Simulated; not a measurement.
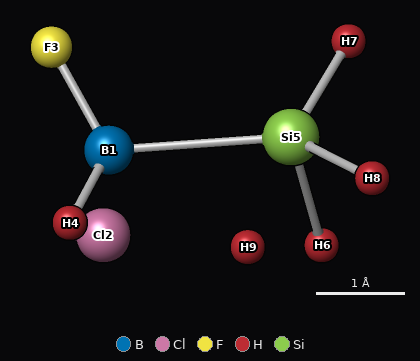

The structure as given in the input (ball-and-stick view, seen at an oblique angle; atoms are numbered from 1 in the order of the input). Bond lengths as drawn: B–F 1.34 Å, B–H 1.20 Å, B–Si 2.08 Å and H–Si 1.48 to 1.67 Å.

## BSiH5ClF: molecular dynamics (part 1 of 3)

- system: BSiH5ClF
- method: RHF/def2-SVP

It belongs to a series of runs on one base structure; here: dynamics from the highest image of the converged band. Figures and captions count atoms from 1; the log counts them from 0 in places.

Input
```yaml
crystal:
  periodic: [false, false, false]
  atoms:
    - { symbol: B, position_ang: [-0.032869, 0.202311, -0.034161] }
    - { symbol: Cl, position_ang: [0.680596, -0.331475, 1.909854] }
    - { symbol: F, position_ang: [0.890013, -0.187487, -0.930018] }
    - { symbol: H, position_ang: [-1.118927, -0.302912, -0.080564] }
    - { symbol: Si, position_ang: [-0.003169, 2.231035, 0.419769] }
    - { symbol: H, position_ang: [-0.093489, 2.149911, 2.085207] }
    - { symbol: H, position_ang: [1.2607, 2.994688, 0.344276] }
    - { symbol: H, position_ang: [-1.139471, 3.166797, 0.25826] }
    - { symbol: H, position_ang: [0.199116, 1.283931, 2.134079] }
basis:
  gaussian: { orbitals: def2-SVP }
hamiltonian:
  xc: hf
md:
  timestep: 0.5
  n_steps: 200
  ensemble: nve
  temperature: 300.0
  initial_velocities: maxwell_boltzmann
  seed: 7453
```

Machine: 1 thread of Arm Neoverse V1, 24 GiB of memory available, shared host.

Run as:
```bash
dft run input.yaml --threads 1 --pin off --max-ram 2048MiB --backend cpu --events-out ev --progress --plain --runs-dir out
```

Output
```
Engine: dft, aarch64-unknown-linux-gnu
Functional definition: HF
  exchange = exact_x
  correlation = 0
925 factors; integrals over basis functions are off by at most 3.7e-4 eV
mean field evaluation 1: about -23810.3770 eV, gradient 2.7e1 eV
mean field evaluation 2: about -23810.4710 eV, gradient 2.7e1 eV
mean field evaluation 4: about -23812.5769 eV, gradient 2.9e0 eV
mean field evaluation 8: about -23812.6146 eV, gradient 1.4e-1 eV
mean field -23812.61467109 eV, -875.0974483925 hartree, gradient 6.5e-5 eV, S^2 0.000000; 0 other end points of the search recorded, 0 dependent functions left out
the calculation of the forces begins
reference -23812.61467109 eV, -875.0974483925 hartree; 25, 25 occupied and 64, 64 virtual orbitals, 925 factors
md step     0: t =     0.00 fs  T =   300.0 K  F+E_penalty+E_count = -23812.61467109 eV  E_kin = 0.271446 eV  conserved = -23812.34322509 eV  (36 SCF iters)
these checks for a lower state are left out or cut short: starts, cluster_reference, orbital_swaps, neighbouring_geometries, increment
925 factors; integrals over basis functions are off by at most 3.6e-4 eV
mean field evaluation 16: about -23812.6110 eV, gradient 7.1e-4 eV
mean field -23812.61103825 eV, -875.0973148882 hartree, gradient 8.2e-5 eV, S^2 0.000000; 0 other end points of the search recorded, 0 dependent functions left out
the calculation of the forces begins
reference -23812.61103825 eV, -875.0973148882 hartree; 25, 25 occupied and 64, 64 virtual orbitals, 925 factors
md step     1: t =     0.50 fs  T =   296.0 K  F+E_penalty+E_count = -23812.61103825 eV  E_kin = 0.267860 eV  conserved = -23812.34317809 eV  (34 SCF iters)
[... from here on the SCF iterations and repeated set-up lines of each step are left out, up to the last step ...]
md step     2: t =     1.00 fs  T =   285.0 K  F+E_penalty+E_count = -23812.60094457 eV  E_kin = 0.257871 eV  conserved = -23812.34307325 eV  (34 SCF iters)
md step     3: t =     1.50 fs  T =   268.6 K  F+E_penalty+E_count = -23812.58598067 eV  E_kin = 0.243050 eV  conserved = -23812.34293063 eV  (35 SCF iters)
md step     4: t =     2.00 fs  T =   249.3 K  F+E_penalty+E_count = -23812.56833603 eV  E_kin = 0.225558 eV  conserved = -23812.34277772 eV  (35 SCF iters)
md step     5: t =     2.50 fs  T =   229.6 K  F+E_penalty+E_count = -23812.55037388 eV  E_kin = 0.207731 eV  conserved = -23812.34264325 eV  (34 SCF iters)
md step     6: t =     3.00 fs  T =   211.8 K  F+E_penalty+E_count = -23812.53418315 eV  E_kin = 0.191632 eV  conserved = -23812.34255086 eV  (35 SCF iters)
md step     7: t =     3.50 fs  T =   197.5 K  F+E_penalty+E_count = -23812.52120992 eV  E_kin = 0.178697 eV  conserved = -23812.34251324 eV  (34 SCF iters)
md step     8: t =     4.00 fs  T =   187.4 K  F+E_penalty+E_count = -23812.51205551 eV  E_kin = 0.169526 eV  conserved = -23812.34252946 eV  (35 SCF iters)
md step     9: t =     4.50 fs  T =   181.1 K  F+E_penalty+E_count = -23812.50648399 eV  E_kin = 0.163897 eV  conserved = -23812.34258666 eV  (35 SCF iters)
md step    10: t =     5.00 fs  T =   177.9 K  F+E_penalty+E_count = -23812.50362288 eV  E_kin = 0.160960 eV  conserved = -23812.34266308 eV  (35 SCF iters)
md step    11: t =     5.50 fs  T =   176.3 K  F+E_penalty+E_count = -23812.50229628 eV  E_kin = 0.159561 eV  conserved = -23812.34273488 eV  (35 SCF iters)
md step    12: t =     6.00 fs  T =   175.3 K  F+E_penalty+E_count = -23812.50139508 eV  E_kin = 0.158613 eV  conserved = -23812.34278190 eV  (35 SCF iters)
md step    13: t =     6.50 fs  T =   174.0 K  F+E_penalty+E_count = -23812.50019201 eV  E_kin = 0.157400 eV  conserved = -23812.34279239 eV  (35 SCF iters)
md step    14: t =     7.00 fs  T =   172.2 K  F+E_penalty+E_count = -23812.49852996 eV  E_kin = 0.155765 eV  conserved = -23812.34276468 eV  (35 SCF iters)
md step    15: t =     7.50 fs  T =   170.4 K  F+E_penalty+E_count = -23812.49684996 eV  E_kin = 0.154143 eV  conserved = -23812.34270741 eV  (35 SCF iters)
md step    16: t =     8.00 fs  T =   169.6 K  F+E_penalty+E_count = -23812.49606142 eV  E_kin = 0.153424 eV  conserved = -23812.34263729 eV  (35 SCF iters)
md step    17: t =     8.50 fs  T =   171.0 K  F+E_penalty+E_count = -23812.49729292 eV  E_kin = 0.154721 eV  conserved = -23812.34257213 eV  (35 SCF iters)
md step    18: t =     9.00 fs  T =   175.8 K  F+E_penalty+E_count = -23812.50160240 eV  E_kin = 0.159073 eV  conserved = -23812.34252895 eV  (35 SCF iters)
md step    19: t =     9.50 fs  T =   184.8 K  F+E_penalty+E_count = -23812.50971952 eV  E_kin = 0.167204 eV  conserved = -23812.34251592 eV  (35 SCF iters)
md step    20: t =    10.00 fs  T =   198.2 K  F+E_penalty+E_count = -23812.52190545 eV  E_kin = 0.179373 eV  conserved = -23812.34253280 eV  (37 SCF iters)
md step    21: t =    10.50 fs  T =   215.9 K  F+E_penalty+E_count = -23812.53794969 eV  E_kin = 0.195378 eV  conserved = -23812.34257213 eV  (35 SCF iters)
md step    22: t =    11.00 fs  T =   237.2 K  F+E_penalty+E_count = -23812.55727261 eV  E_kin = 0.214647 eV  conserved = -23812.34262568 eV  (35 SCF iters)
md step    23: t =    11.50 fs  T =   261.2 K  F+E_penalty+E_count = -23812.57904464 eV  E_kin = 0.236355 eV  conserved = -23812.34268995 eV  (35 SCF iters)
md step    24: t =    12.00 fs  T =   286.8 K  F+E_penalty+E_count = -23812.60224426 eV  E_kin = 0.259478 eV  conserved = -23812.34276603 eV  (35 SCF iters)
md step    25: t =    12.50 fs  T =   312.6 K  F+E_penalty+E_count = -23812.62565547 eV  E_kin = 0.282802 eV  conserved = -23812.34285315 eV  (35 SCF iters)
md step    26: t =    13.00 fs  T =   337.0 K  F+E_penalty+E_count = -23812.64789920 eV  E_kin = 0.304958 eV  conserved = -23812.34294160 eV  (35 SCF iters)
md step    27: t =    13.50 fs  T =   358.7 K  F+E_penalty+E_count = -23812.66760606 eV  E_kin = 0.324596 eV  conserved = -23812.34301032 eV  (35 SCF iters)
md step    28: t =    14.00 fs  T =   376.5 K  F+E_penalty+E_count = -23812.68374579 eV  E_kin = 0.340710 eV  conserved = -23812.34303590 eV  (35 SCF iters)
md step    29: t =    14.50 fs  T =   390.1 K  F+E_penalty+E_count = -23812.69598262 eV  E_kin = 0.352978 eV  conserved = -23812.34300460 eV  (35 SCF iters)
md step    30: t =    15.00 fs  T =   400.0 K  F+E_penalty+E_count = -23812.70486942 eV  E_kin = 0.361948 eV  conserved = -23812.34292188 eV  (34 SCF iters)
md step    31: t =    15.50 fs  T =   407.7 K  F+E_penalty+E_count = -23812.71175001 eV  E_kin = 0.368938 eV  conserved = -23812.34281195 eV  (35 SCF iters)
md step    32: t =    16.00 fs  T =   415.2 K  F+E_penalty+E_count = -23812.71837543 eV  E_kin = 0.375666 eV  conserved = -23812.34270975 eV  (35 SCF iters)
md step    33: t =    16.50 fs  T =   424.1 K  F+E_penalty+E_count = -23812.72635824 eV  E_kin = 0.383710 eV  conserved = -23812.34264869 eV  (35 SCF iters)
md step    34: t =    17.00 fs  T =   435.5 K  F+E_penalty+E_count = -23812.73665550 eV  E_kin = 0.394007 eV  conserved = -23812.34264815 eV  (35 SCF iters)
md step    35: t =    17.50 fs  T =   449.3 K  F+E_penalty+E_count = -23812.74927507 eV  E_kin = 0.406570 eV  conserved = -23812.34270497 eV  (35 SCF iters)
md step    36: t =    18.00 fs  T =   464.8 K  F+E_penalty+E_count = -23812.76333827 eV  E_kin = 0.420547 eV  conserved = -23812.34279160 eV  (35 SCF iters)
md step    37: t =    18.50 fs  T =   480.4 K  F+E_penalty+E_count = -23812.77750552 eV  E_kin = 0.434637 eV  conserved = -23812.34286857 eV  (35 SCF iters)
md step    38: t =    19.00 fs  T =   494.8 K  F+E_penalty+E_count = -23812.79057876 eV  E_kin = 0.447673 eV  conserved = -23812.34290553 eV  (34 SCF iters)
md step    39: t =    19.50 fs  T =   507.3 K  F+E_penalty+E_count = -23812.80195268 eV  E_kin = 0.459051 eV  conserved = -23812.34290161 eV  (37 SCF iters)
md step    40: t =    20.00 fs  T =   518.0 K  F+E_penalty+E_count = -23812.81162347 eV  E_kin = 0.468738 eV  conserved = -23812.34288529 eV  (35 SCF iters)
md step    41: t =    20.50 fs  T =   527.0 K  F+E_penalty+E_count = -23812.81977032 eV  E_kin = 0.476881 eV  conserved = -23812.34288964 eV  (35 SCF iters)
md step    42: t =    21.00 fs  T =   534.2 K  F+E_penalty+E_count = -23812.82629053 eV  E_kin = 0.483371 eV  conserved = -23812.34292003 eV  (37 SCF iters)
md step    43: t =    21.50 fs  T =   539.1 K  F+E_penalty+E_count = -23812.83073814 eV  E_kin = 0.487789 eV  conserved = -23812.34294954 eV  (35 SCF iters)
md step    44: t =    22.00 fs  T =   541.3 K  F+E_penalty+E_count = -23812.83273232 eV  E_kin = 0.489790 eV  conserved = -23812.34294262 eV  (35 SCF iters)
md step    45: t =    22.50 fs  T =   541.1 K  F+E_penalty+E_count = -23812.83247546 eV  E_kin = 0.489589 eV  conserved = -23812.34288676 eV  (35 SCF iters)
md step    46: t =    23.00 fs  T =   539.5 K  F+E_penalty+E_count = -23812.83094173 eV  E_kin = 0.488143 eV  conserved = -23812.34279826 eV  (35 SCF iters)
md step    47: t =    23.50 fs  T =   538.1 K  F+E_penalty+E_count = -23812.82961101 eV  E_kin = 0.486900 eV  conserved = -23812.34271112 eV  (35 SCF iters)
md step    48: t =    24.00 fs  T =   538.5 K  F+E_penalty+E_count = -23812.82992051 eV  E_kin = 0.487262 eV  conserved = -23812.34265893 eV  (35 SCF iters)
md step    49: t =    24.50 fs  T =   541.6 K  F+E_penalty+E_count = -23812.83272213 eV  E_kin = 0.490062 eV  conserved = -23812.34266037 eV  (35 SCF iters)
md step    50: t =    25.00 fs  T =   547.4 K  F+E_penalty+E_count = -23812.83797610 eV  E_kin = 0.495264 eV  conserved = -23812.34271246 eV  (35 SCF iters)
md step    51: t =    25.50 fs  T =   554.8 K  F+E_penalty+E_count = -23812.84479418 eV  E_kin = 0.502003 eV  conserved = -23812.34279100 eV  (35 SCF iters)
md step    52: t =    26.00 fs  T =   562.5 K  F+E_penalty+E_count = -23812.85182440 eV  E_kin = 0.508965 eV  conserved = -23812.34285978 eV  (35 SCF iters)
md step    53: t =    26.50 fs  T =   569.1 K  F+E_penalty+E_count = -23812.85782748 eV  E_kin = 0.514939 eV  conserved = -23812.34288845 eV  (35 SCF iters)
md step    54: t =    27.00 fs  T =   573.9 K  F+E_penalty+E_count = -23812.86215672 eV  E_kin = 0.519284 eV  conserved = -23812.34287318 eV  (35 SCF iters)
md step    55: t =    27.50 fs  T =   576.9 K  F+E_penalty+E_count = -23812.86482950 eV  E_kin = 0.521984 eV  conserved = -23812.34284552 eV  (35 SCF iters)
md step    56: t =    28.00 fs  T =   578.3 K  F+E_penalty+E_count = -23812.86609577 eV  E_kin = 0.523248 eV  conserved = -23812.34284775 eV  (35 SCF iters)
md step    57: t =    28.50 fs  T =   578.0 K  F+E_penalty+E_count = -23812.86584313 eV  E_kin = 0.522949 eV  conserved = -23812.34289417 eV  (35 SCF iters)
md step    58: t =    29.00 fs  T =   575.2 K  F+E_penalty+E_count = -23812.86340351 eV  E_kin = 0.520441 eV  conserved = -23812.34296279 eV  (35 SCF iters)
md step    59: t =    29.50 fs  T =   569.1 K  F+E_penalty+E_count = -23812.85795941 eV  E_kin = 0.514975 eV  conserved = -23812.34298416 eV  (35 SCF iters)
md step    60: t =    30.00 fs  T =   559.7 K  F+E_penalty+E_count = -23812.84934317 eV  E_kin = 0.506408 eV  conserved = -23812.34293519 eV  (35 SCF iters)
md step    61: t =    30.50 fs  T =   547.8 K  F+E_penalty+E_count = -23812.83844673 eV  E_kin = 0.495619 eV  conserved = -23812.34282803 eV  (35 SCF iters)
md step    62: t =    31.00 fs  T =   535.3 K  F+E_penalty+E_count = -23812.82702952 eV  E_kin = 0.484321 eV  conserved = -23812.34270819 eV  (35 SCF iters)
md step    63: t =    31.50 fs  T =   524.3 K  F+E_penalty+E_count = -23812.81701250 eV  E_kin = 0.474385 eV  conserved = -23812.34262727 eV  (35 SCF iters)
md step    64: t =    32.00 fs  T =   516.2 K  F+E_penalty+E_count = -23812.80967250 eV  E_kin = 0.467054 eV  conserved = -23812.34261838 eV  (57 SCF iters)
md step    65: t =    32.50 fs  T =   511.1 K  F+E_penalty+E_count = -23812.80512946 eV  E_kin = 0.462447 eV  conserved = -23812.34268212 eV  (35 SCF iters)
md step    66: t =    33.00 fs  T =   507.9 K  F+E_penalty+E_count = -23812.80235098 eV  E_kin = 0.459565 eV  conserved = -23812.34278573 eV  (35 SCF iters)
md step    67: t =    33.50 fs  T =   504.9 K  F+E_penalty+E_count = -23812.79967761 eV  E_kin = 0.456801 eV  conserved = -23812.34287664 eV  (35 SCF iters)
md step    68: t =    34.00 fs  T =   500.3 K  F+E_penalty+E_count = -23812.79563498 eV  E_kin = 0.452722 eV  conserved = -23812.34291336 eV  (35 SCF iters)
md step    69: t =    34.50 fs  T =   493.7 K  F+E_penalty+E_count = -23812.78958340 eV  E_kin = 0.446692 eV  conserved = -23812.34289123 eV  (35 SCF iters)
md step    70: t =    35.00 fs  T =   485.1 K  F+E_penalty+E_count = -23812.78178151 eV  E_kin = 0.438932 eV  conserved = -23812.34284990 eV  (35 SCF iters)
md step    71: t =    35.50 fs  T =   475.2 K  F+E_penalty+E_count = -23812.77279547 eV  E_kin = 0.429956 eV  conserved = -23812.34283922 eV  (36 SCF iters)
md step    72: t =    36.00 fs  T =   464.1 K  F+E_penalty+E_count = -23812.76276568 eV  E_kin = 0.419895 eV  conserved = -23812.34287099 eV  (35 SCF iters)
md step    73: t =    36.50 fs  T =   451.3 K  F+E_penalty+E_count = -23812.75123696 eV  E_kin = 0.408332 eV  conserved = -23812.34290460 eV  (35 SCF iters)
md step    74: t =    37.00 fs  T =   436.4 K  F+E_penalty+E_count = -23812.73774801 eV  E_kin = 0.394863 eV  conserved = -23812.34288525 eV  (35 SCF iters)
md step    75: t =    37.50 fs  T =   419.8 K  F+E_penalty+E_count = -23812.72263985 eV  E_kin = 0.379848 eV  conserved = -23812.34279227 eV  (36 SCF iters)
md step    76: t =    38.00 fs  T =   403.1 K  F+E_penalty+E_count = -23812.70737542 eV  E_kin = 0.364722 eV  conserved = -23812.34265329 eV  (37 SCF iters)
md step    77: t =    38.50 fs  T =   388.6 K  F+E_penalty+E_count = -23812.69412777 eV  E_kin = 0.351605 eV  conserved = -23812.34252286 eV  (36 SCF iters)
md step    78: t =    39.00 fs  T =   378.5 K  F+E_penalty+E_count = -23812.68493092 eV  E_kin = 0.342478 eV  conserved = -23812.34245317 eV  (37 SCF iters)
md step    79: t =    39.50 fs  T =   374.0 K  F+E_penalty+E_count = -23812.68087105 eV  E_kin = 0.338403 eV  conserved = -23812.34246845 eV  (36 SCF iters)
md step    80: t =    40.00 fs  T =   374.8 K  F+E_penalty+E_count = -23812.68170102 eV  E_kin = 0.339144 eV  conserved = -23812.34255723 eV  (37 SCF iters)
md step    81: t =    40.50 fs  T =   379.5 K  F+E_penalty+E_count = -23812.68602236 eV  E_kin = 0.343345 eV  conserved = -23812.34267782 eV  (37 SCF iters)
md step    82: t =    41.00 fs  T =   385.9 K  F+E_penalty+E_count = -23812.69194241 eV  E_kin = 0.349165 eV  conserved = -23812.34277716 eV  (37 SCF iters)
md step    83: t =    41.50 fs  T =   392.4 K  F+E_penalty+E_count = -23812.69788478 eV  E_kin = 0.355061 eV  conserved = -23812.34282362 eV  (30 SCF iters)
md step    84: t =    42.00 fs  T =   398.1 K  F+E_penalty+E_count = -23812.70307341 eV  E_kin = 0.360245 eV  conserved = -23812.34282801 eV  (30 SCF iters)
md step    85: t =    42.50 fs  T =   402.9 K  F+E_penalty+E_count = -23812.70736522 eV  E_kin = 0.364530 eV  conserved = -23812.34283534 eV  (30 SCF iters)
md step    86: t =    43.00 fs  T =   406.4 K  F+E_penalty+E_count = -23812.71058162 eV  E_kin = 0.367712 eV  conserved = -23812.34286989 eV  (29 SCF iters)
md step    87: t =    43.50 fs  T =   408.0 K  F+E_penalty+E_count = -23812.71206003 eV  E_kin = 0.369128 eV  conserved = -23812.34293210 eV  (30 SCF iters)
md step    88: t =    44.00 fs  T =   406.6 K  F+E_penalty+E_count = -23812.71085896 eV  E_kin = 0.367903 eV  conserved = -23812.34295643 eV  (30 SCF iters)
md step    89: t =    44.50 fs  T =   402.0 K  F+E_penalty+E_count = -23812.70663404 eV  E_kin = 0.363736 eV  conserved = -23812.34289771 eV  (30 SCF iters)
md step    90: t =    45.00 fs  T =   395.2 K  F+E_penalty+E_count = -23812.70030365 eV  E_kin = 0.357541 eV  conserved = -23812.34276290 eV  (29 SCF iters)
```

Cost: the run behind this (9 atoms in its input) needed 5.2 min (wall time) on one thread of Arm Neoverse V1. The machine was shared, and the program was a development build.
